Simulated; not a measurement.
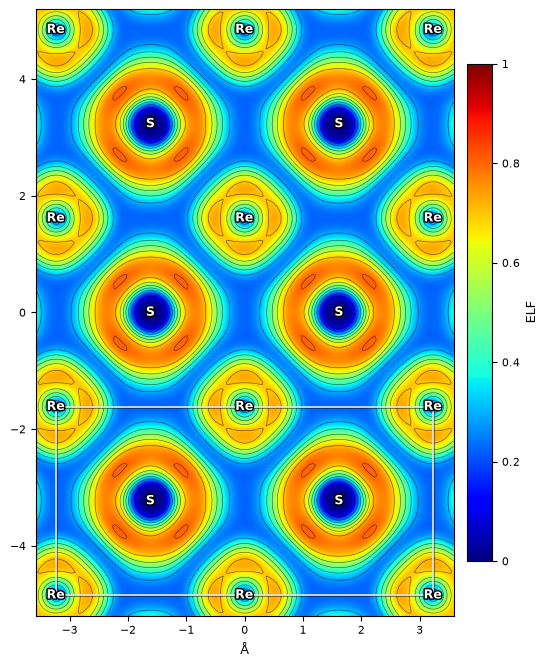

Figure. ReS. ELF on the (110) plane of the calculation cell.

Space group Fm-3m (the run itself found R-3m); started from the rock salt prototype, which need not be the ambient phase; computed pressure about 75 GPa in this cell; the program warned that a starting moment wasn't kept; spin-polarised, but the moments vanished.

Level of theory: DFT PBE, scalar-relativistic, plane waves, PAW.

Core electrons are frozen (PAW), and the valence fields are smoothed inside the atomic spheres.

What do the fields say about this system?

Answer. The plane passes through Re and S nuclei. Re–S (2.29 Å): the ELF peaks at about 0.80 in the valence shell of S, 0.7 Å from its nucleus, and is about 0.35 at the midpoint. The features right at Re lie inside the PAW spheres, where the map follows smoothed inner orbitals and isn't to be read closely.

Timing: a run of the PBE single point behind this (4 atoms in its input) needed 86 s of wall time on one thread of Arm Neoverse V1, with a peak memory of 0.66 GiB. The host was shared, so the time is rough. The program was a development build.
